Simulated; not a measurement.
# CH$_{7}$AlO: nudged elastic band

- system: CH$_{7}$AlO
- method: RHF/def2-mTZVP

It belongs to a series of runs on one base structure; here: band between the two ends.

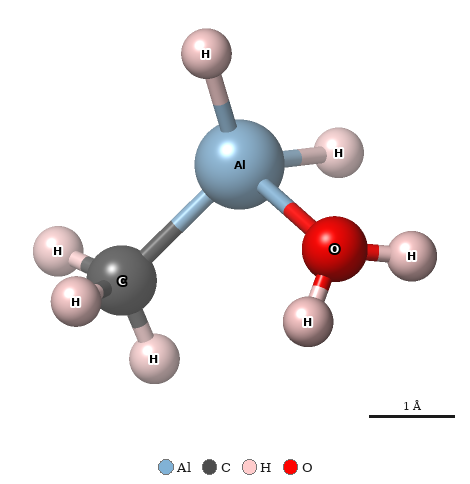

Fig. 1: The starting structure (ball-and-stick view, seen at a tilt). Sticks mark near contacts. Bond lengths as drawn: Al–C 1.98 Å, Al–H 1.59 to 1.60 Å, Al–O 2.04 Å, C–H 1.09 Å and H–O 0.95 Å.

Results in brief:

- outcome: converged
- highest image above the start: 1.331 eV
- highest image above the end: 2.280 eV
- hardware: 1 thread of Arm Neoverse V2, 24 GiB of memory available, shared host
- wall time: 85 s
- peak memory: 0.14 GiB

Notes:

Whether the highest image is a saddle point, and of what order, was not checked.

Input:
```yaml
crystal:
  periodic: [false, false, false]
  atoms:
    - { symbol: Al, position_ang: [0.025885, -0.126009, 0.31298] }
    - { symbol: C, position_ang: [0.028257, 0.279568, 2.255289] }
    - { symbol: H, position_ang: [-0.899807, 0.00449, 2.753072] }
    - { symbol: H, position_ang: [0.840282, -0.212909, 2.788447] }
    - { symbol: H, position_ang: [0.161247, 1.344344, 2.434233] }
    - { symbol: H, position_ang: [1.395852, 0.011282, -0.486596] }
    - { symbol: H, position_ang: [-1.321743, 0.110812, -0.520554] }
    - { symbol: O, position_ang: [-0.184995, -2.153809, 0.430965] }
    - { symbol: H, position_ang: [-0.9211, -2.49466, -0.061128] }
    - { symbol: H, position_ang: [-0.234778, -2.510412, 1.308694] }
basis:
  gaussian: { orbitals: def2-mTZVP }
hamiltonian:
  xc: hf
neb:
  order_check: false
  images: 5
  f_tol: 0.05
  max_iterations: 60
  final_atoms:
    - { symbol: Al, position_ang: [-0.1331611, -0.62437899, -0.96835624] }
    - { symbol: C, position_ang: [0.09789384, -0.06651136, 3.1004738] }
    - { symbol: H, position_ang: [-0.95775448, -0.00573201, 3.32905037] }
    - { symbol: H, position_ang: [0.66768887, -0.02972215, 4.01845548] }
    - { symbol: H, position_ang: [0.38144001, 0.77019874, 2.47457656] }
    - { symbol: H, position_ang: [1.32652292, -0.06405985, -1.11239945] }
    - { symbol: H, position_ang: [-1.42760388, 0.25166439, -1.1801152] }
    - { symbol: O, position_ang: [-0.28054278, -2.25682711, -0.57026414] }
    - { symbol: H, position_ang: [-1.09079356, -2.72514418, -0.46508672] }
    - { symbol: H, position_ang: [0.30541016, -0.99679047, 2.58906752] }
  initial_path:
    images:
      - { positions_ang: [[0.025885, -0.126009, 0.31298], [0.028257, 0.279568, 2.255289], [-0.899807, 0.00449, 2.753072], [0.840282, -0.212909, 2.788447], [0.161247, 1.344344, 2.434233], [1.395852, 0.011282, -0.486596], [-1.321743, 0.110812, -0.520554], [-0.184995, -2.153809, 0.430965], [-0.9211, -2.49466, -0.061128], [-0.234778, -2.510412, 1.308694]] }
      - { positions_ang: [[0.01800121, -0.09169526, 0.20488566], [0.02111582, 0.19390886, 2.27294036], [-0.93133793, -0.08749084, 2.73091104], [0.81672937, -0.37095438, 2.75605517], [0.18999127, 1.2456107, 2.50887239], [1.38111592, -0.00879704, -0.58893802], [-1.33125184, 0.06458075, -0.60992892], [-0.2160092, -2.09035382, 0.51513528], [-0.84312916, -2.50560465, -0.05663709], [-0.21612546, -2.09650732, 1.48210613]] }
      - { positions_ang: [[0.01011741, -0.05738152, 0.09679132], [0.01397464, 0.10824972, 2.29059173], [-0.96286885, -0.17947167, 2.70875008], [0.79317674, -0.52899976, 2.72366334], [0.21873554, 1.1468774, 2.58351179], [1.36637984, -0.02887609, -0.69128005], [-1.34076069, 0.01834949, -0.69930385], [-0.24702341, -2.02689865, 0.59930556], [-0.76515831, -2.5165493, -0.05214619], [-0.19747292, -1.68260263, 1.65551827]] }
      - { positions_ang: [[0.00223362, -0.02306779, -0.01130302], [0.00683346, 0.02259059, 2.30824309], [-0.99439978, -0.27145251, 2.68658911], [0.76962411, -0.68704514, 2.69127151], [0.24747981, 1.0481441, 2.65815118], [1.35164377, -0.04895513, -0.79362207], [-1.35026953, -0.02788176, -0.78867877], [-0.27803761, -1.96344347, 0.68347584], [-0.68718747, -2.52749394, -0.04765528], [-0.17882038, -1.26869795, 1.8289304]] }
      - { positions_ang: [[-0.04289796, -0.22350485, -0.33032076], [0.03718692, -0.00711006, 2.57231999], [-0.98218468, -0.18287901, 2.90074287], [0.7356457, -0.46793748, 3.13366617], [0.29213321, 0.95549564, 2.59695964], [1.34327015, -0.05399004, -0.89988119], [-1.37604765, 0.06530029, -0.91915758], [-0.27887267, -2.06123802, 0.26556251], [-0.82172283, -2.59337736, -0.1867991], [-0.0174102, -1.17806212, 2.08230944]] }
      - { positions_ang: [[-0.08802953, -0.42394192, -0.6493385], [0.06754038, -0.03681071, 2.8363969], [-0.96996958, -0.09430551, 3.11489662], [0.70166729, -0.24882982, 3.57606083], [0.33678661, 0.86284719, 2.5357681], [1.33489654, -0.05902495, -1.00614032], [-1.40182577, 0.15848234, -1.04963639], [-0.27970773, -2.15903257, -0.15235081], [-0.9562582, -2.65926077, -0.32594291], [0.14399998, -1.0874263, 2.33568848]] }
      - { positions_ang: [[-0.1331611, -0.62437899, -0.96835624], [0.09789384, -0.06651136, 3.1004738], [-0.95775448, -0.00573201, 3.32905037], [0.66768887, -0.02972215, 4.01845548], [0.38144001, 0.77019874, 2.47457656], [1.32652292, -0.06405985, -1.11239945], [-1.42760388, 0.25166439, -1.1801152], [-0.28054278, -2.25682711, -0.57026414], [-1.09079356, -2.72514418, -0.46508672], [0.30541016, -0.99679047, 2.58906752]] }
```

Launched with:
```bash
dft run input.yaml --threads 1 --pin off --max-ram 2048MiB --backend cpu --events-out ev --progress --plain --runs-dir out
```

The program's output:
```
Engine: dft, aarch64-unknown-linux-gnu
Functional definition: HF
  exchange = exact_x
  correlation = 0
884 factors; integrals over basis functions are off by at most 5.6e-4 eV
mean field evaluation 1: about -9759.1886 eV, gradient 3.8e1 eV
mean field evaluation 2: about -9759.3339 eV, gradient 3.8e1 eV
mean field evaluation 4: about -9762.5474 eV, gradient 3.1e0 eV
mean field evaluation 8: about -9762.5831 eV, gradient 1.8e-1 eV
mean field -9762.58325362 eV, -358.7683172540 hartree, gradient 6.1e-5 eV, S^2 0.000000; 0 other end points of the search recorded, 0 dependent functions left out
the calculation of the forces begins
reference -9762.58325362 eV, -358.7683172540 hartree; 17, 17 occupied and 69, 69 virtual orbitals, 884 factors
879 factors; integrals over basis functions are off by at most 9.3e-4 eV
mean field evaluation 16: about -9763.4856 eV, gradient 3.5e0 eV
mean field -9763.53207626 eV, -358.8031858430 hartree, gradient 1.4e-5 eV, S^2 0.000000; 0 other end points of the search recorded, 0 dependent functions left out
[... from here on the field's lines of each further geometry are left out, up to the last ...]
NEB iter   1: max|band force component| = 7.356e0 eV/Å  barrier→ = 3.7606 eV  barrier← = 4.7094 eV  Δτ_max = 0.2000 Å  (233 SCF iters)
NEB iter   2: max|band force component| = 3.126e0 eV/Å  barrier→ = 2.6136 eV  barrier← = 3.5624 eV  Δτ_max = 0.2000 Å  (171 SCF iters)
NEB iter   3: max|band force component| = 3.164e0 eV/Å  barrier→ = 1.2609 eV  barrier← = 2.2098 eV  Δτ_max = 0.1111 Å  (172 SCF iters)
NEB iter   4: max|band force component| = 1.951e0 eV/Å  barrier→ = 1.0297 eV  barrier← = 1.9786 eV  Δτ_max = 0.1021 Å  (171 SCF iters)
NEB iter   5: max|band force component| = 1.432e0 eV/Å  barrier→ = 1.1358 eV  barrier← = 2.0846 eV  Δτ_max = 0.1014 Å  (173 SCF iters)
NEB iter   6: max|band force component| = 7.339e-1 eV/Å  barrier→ = 1.2041 eV  barrier← = 2.1529 eV  Δτ_max = 0.1001 Å  (164 SCF iters)
NEB iter   7: max|band force component| = 1.137e0 eV/Å  barrier→ = 1.2170 eV  barrier← = 2.1658 eV  CI = image 2  Δτ_max = 0.0769 Å  (176 SCF iters)
NEB iter   8: max|band force component| = 8.329e-1 eV/Å  barrier→ = 1.2923 eV  barrier← = 2.2411 eV  CI = image 2  Δτ_max = 0.1738 Å  (175 SCF iters)
NEB iter   9: max|band force component| = 1.558e0 eV/Å  barrier→ = 1.3560 eV  barrier← = 2.3049 eV  CI = image 2  Δτ_max = 0.0818 Å  (176 SCF iters)
NEB iter  10: max|band force component| = 4.393e-1 eV/Å  barrier→ = 1.3394 eV  barrier← = 2.2882 eV  CI = image 2  Δτ_max = 0.0534 Å  (177 SCF iters)
NEB iter  11: max|band force component| = 1.076e-1 eV/Å  barrier→ = 1.3399 eV  barrier← = 2.2887 eV  CI = image 2  Δτ_max = 0.0522 Å  (178 SCF iters)
NEB iter  12: max|band force component| = 1.437e-1 eV/Å  barrier→ = 1.3365 eV  barrier← = 2.2853 eV  CI = image 2  Δτ_max = 0.0261 Å  (179 SCF iters)
NEB iter  13: max|band force component| = 7.619e-2 eV/Å  barrier→ = 1.3343 eV  barrier← = 2.2831 eV  CI = image 2  Δτ_max = 0.0303 Å  (169 SCF iters)
NEB iter  14: max|band force component| = 6.841e-2 eV/Å  barrier→ = 1.3328 eV  barrier← = 2.2816 eV  CI = image 2  Δτ_max = 0.0428 Å  (167 SCF iters)
NEB iter  15: max|band force component| = 5.126e-2 eV/Å  barrier→ = 1.3320 eV  barrier← = 2.2808 eV  CI = image 2  Δτ_max = 0.0314 Å  (168 SCF iters)
the calculation of the forces begins
reference -9763.52497800 eV, -358.8029249867 hartree; 17, 17 occupied and 69, 69 virtual orbitals, 882 factors
884 factors; integrals over basis functions are off by at most 6.0e-4 eV
mean field -9761.25205359 eV, -358.7193965551 hartree, gradient 1.1e-5 eV, S^2 0.000000; 1 other end points of the search recorded, 0 dependent functions left out
the calculation of the forces begins
reference -9761.25205359 eV, -358.7193965551 hartree; 17, 17 occupied and 69, 69 virtual orbitals, 884 factors
NEB iter  16: max|band force component| = 3.546e-2 eV/Å  barrier→ = 1.3312 eV  barrier← = 2.2800 eV  CI = image 2  Δτ_max = 0.0000 Å  (366 SCF iters)
```

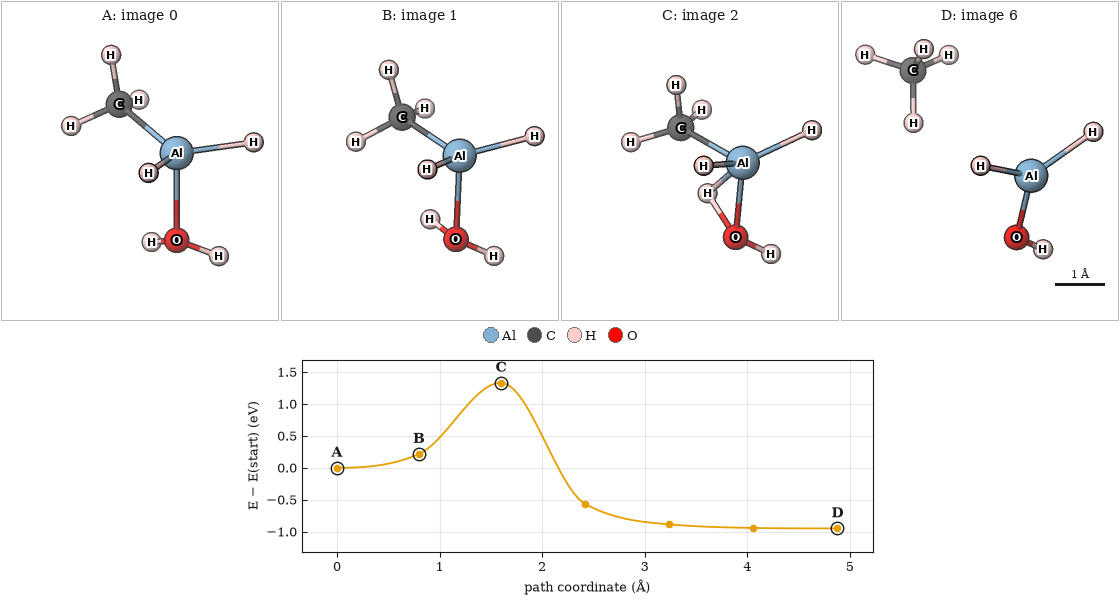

Fig. 2: Images of the last band (counted from 0; ball-and-stick, seen at a tilt) above the energy along the path; the line is a cubic interpolation that uses the forces. The highest image is number 2, 1.331 eV above the start and 2.280 eV above the end (the climbing image); the end lies 0.949 eV below the start. The path is 4.88 Å long. The band converged in 16 iterations.

```
Total energy: -9761.25205359 eV, -358.7193965551 hartree
Atom 0 at     0.006607    -0.271209     0.055295 Å, force     0.003087    -0.012446     0.001291 eV/Å
Atom 1 at    -0.038443    -0.154075     2.225829 Å, force     0.016865     0.001473     0.001510 eV/Å
Atom 2 at    -0.983702    -0.151746     2.755869 Å, force    -0.001481    -0.003659     0.002915 eV/Å
Atom 3 at     0.741386    -0.484619     2.902603 Å, force    -0.000310     0.003812     0.000927 eV/Å
Atom 4 at     0.192939     0.897998     2.036994 Å, force    -0.010104     0.000237     0.001438 eV/Å
Atom 5 at     1.413391     0.173888    -0.494205 Å, force     0.004205    -0.002218     0.000958 eV/Å
Atom 6 at    -1.353497     0.283639    -0.527317 Å, force    -0.002106     0.003744    -0.003700 eV/Å
Atom 7 at    -0.091866    -2.065840     0.479731 Å, force     0.012171     0.006875    -0.043233 eV/Å
Atom 8 at    -0.871090    -2.578040     0.317198 Å, force    -0.003442    -0.001204     0.020536 eV/Å
Atom 9 at    -0.126626    -1.397298     1.463404 Å, force    -0.018884     0.003387     0.017358 eV/Å
Dipole moment:    -0.271184    -0.281372     0.182601 e Å
this run last wrote the band of iteration 16 to [file]
```

The last band as extended XYZ (Å, eV, eV/Å):
```
10
Properties=species:S:1:pos:R:3:forces:R:3 image=0 energy=-9762.58325
Al    0.0259   -0.1260    0.3130   -0.0004  -0.0128  -0.0093
C     0.0283    0.2796    2.2553    0.0011   0.0091  -0.0061
H    -0.8998    0.0045    2.7531   -0.0048  -0.0021   0.0048
H     0.8403   -0.2129    2.7884    0.0040  -0.0029   0.0029
H     0.1612    1.3443    2.4342   -0.0014  -0.0024  -0.0018
H     1.3959    0.0113   -0.4866   -0.0051   0.0041   0.0034
H    -1.3217    0.1108   -0.5206    0.0064   0.0056   0.0051
O    -0.1850   -2.1538    0.4310    0.0018   0.0020   0.0003
H    -0.9211   -2.4947   -0.0611   -0.0003  -0.0023   0.0003
H    -0.2348   -2.5104    1.3087   -0.0014   0.0015   0.0003
10
Properties=species:S:1:pos:R:3:forces:R:3 image=1 energy=-9762.36632
Al    0.0197   -0.1273    0.1957    0.0091   0.1548   0.1410
C    -0.0066    0.0889    2.1878    0.0439   0.2449  -0.0405
H    -0.9666   -0.0987    2.6706    0.0141   0.0515  -0.0841
H     0.7475   -0.4557    2.7615    0.0076   0.0432  -0.1405
H     0.2132    1.1350    2.3531    0.0084   0.2401   0.3104
H     1.4067    0.1252   -0.5338   -0.0183  -0.0477  -0.0504
H    -1.3347    0.2258   -0.5692    0.0113  -0.0718  -0.0444
O    -0.1198   -2.1021    0.4923   -0.0158  -0.0363   0.0153
H    -0.8996   -2.5691    0.2223   -0.0170  -0.0040  -0.0765
H    -0.1706   -1.9694    1.4351   -0.0434  -0.5746  -0.0303
10
Properties=species:S:1:pos:R:3:forces:R:3 image=2 energy=-9761.25205
Al    0.0066   -0.2712    0.0553    0.0031  -0.0124   0.0013
C    -0.0384   -0.1541    2.2258    0.0169   0.0015   0.0015
H    -0.9837   -0.1517    2.7559   -0.0015  -0.0037   0.0029
H     0.7414   -0.4846    2.9026   -0.0003   0.0038   0.0009
H     0.1929    0.8980    2.0370   -0.0101   0.0002   0.0014
H     1.4134    0.1739   -0.4942    0.0042  -0.0022   0.0010
H    -1.3535    0.2836   -0.5273   -0.0021   0.0037  -0.0037
O    -0.0919   -2.0658    0.4797    0.0122   0.0069  -0.0432
H    -0.8711   -2.5780    0.3172   -0.0034  -0.0012   0.0205
H    -0.1266   -1.3973    1.4634   -0.0189   0.0034   0.0174
10
Properties=species:S:1:pos:R:3:forces:R:3 image=3 energy=-9763.14791
Al   -0.0127   -0.4565   -0.2335   -0.0226  -0.2485  -0.3671
C    -0.0453   -0.1959    2.4214    0.0058  -0.0498   0.2343
H    -0.9978   -0.1197    2.9192   -0.0158   0.0649   0.1980
H     0.7530   -0.3993    3.1149    0.0118   0.1183   0.2618
H     0.1671    0.7559    1.9413   -0.0181  -0.1660  -0.1312
H     1.4003    0.1823   -0.4845   -0.0016  -0.0202   0.0076
H    -1.3641    0.3104   -0.5015   -0.0031   0.0336   0.0246
O    -0.0637   -2.1377    0.0588    0.0077  -0.0835  -0.5042
H    -0.8622   -2.6167    0.2021   -0.0062  -0.0552  -0.1208
H    -0.0854   -1.0702    1.7773    0.0422   0.4064   0.3970
10
Properties=species:S:1:pos:R:3:forces:R:3 image=4 energy=-9763.46920
Al   -0.0378   -0.5282   -0.4959    0.0049  -0.0226  -0.0713
C    -0.0137   -0.1506    2.6622    0.0048   0.0158   0.0327
H    -0.9851   -0.0005    3.1103    0.0007   0.0166   0.0356
H     0.7425   -0.2332    3.4286   -0.0032   0.0318   0.0531
H     0.2222    0.7016    2.0350    0.0018  -0.0052   0.0209
H     1.3928    0.0962   -0.6633   -0.0014  -0.0113  -0.0259
H    -1.3689    0.3082   -0.6179   -0.0011  -0.0004  -0.0122
O    -0.1194   -2.1975   -0.2415   -0.0350   0.0171  -0.0433
H    -0.9211   -2.6712   -0.0979    0.0149  -0.0336  -0.0503
H    -0.0224   -1.0720    2.0958    0.0136  -0.0082   0.0607
10
Properties=species:S:1:pos:R:3:forces:R:3 image=5 energy=-9763.52498
Al   -0.1146   -0.5662   -0.7053   -0.0034   0.0010  -0.0087
C     0.0604   -0.1125    2.8645    0.0017   0.0023   0.0090
H    -0.9886    0.0607    3.0626    0.0000   0.0010  -0.0003
H     0.6091   -0.1110    3.7957   -0.0030   0.0051   0.0119
H     0.4448    0.6787    2.2325    0.0038   0.0013   0.0074
H     1.3192    0.0484   -0.8826   -0.0014  -0.0020  -0.0085
H    -1.4416    0.2806   -0.7996   -0.0016  -0.0007  -0.0062
O    -0.1977   -2.2275   -0.4264    0.0046  -0.0020  -0.0079
H    -0.9891   -2.7245   -0.3104   -0.0066  -0.0044  -0.0077
H     0.1871   -1.0739    2.3844    0.0060  -0.0016   0.0110
10
Properties=species:S:1:pos:R:3:forces:R:3 image=6 energy=-9763.53208
Al   -0.1332   -0.6244   -0.9684   -0.0021  -0.0174   0.0165
C     0.0979   -0.0665    3.1005   -0.0067   0.0085  -0.0087
H    -0.9578   -0.0057    3.3291    0.0035   0.0025  -0.0030
H     0.6677   -0.0297    4.0185    0.0032  -0.0009   0.0087
H     0.3814    0.7702    2.4746   -0.0017  -0.0002   0.0047
H     1.3265   -0.0641   -1.1124   -0.0028  -0.0002  -0.0026
H    -1.4276    0.2517   -1.1801    0.0011  -0.0033  -0.0053
O    -0.2805   -2.2568   -0.5703    0.0062   0.0211  -0.0108
H    -1.0908   -2.7251   -0.4651   -0.0044   0.0003   0.0024
H     0.3054   -0.9968    2.5891    0.0038  -0.0105  -0.0019
```
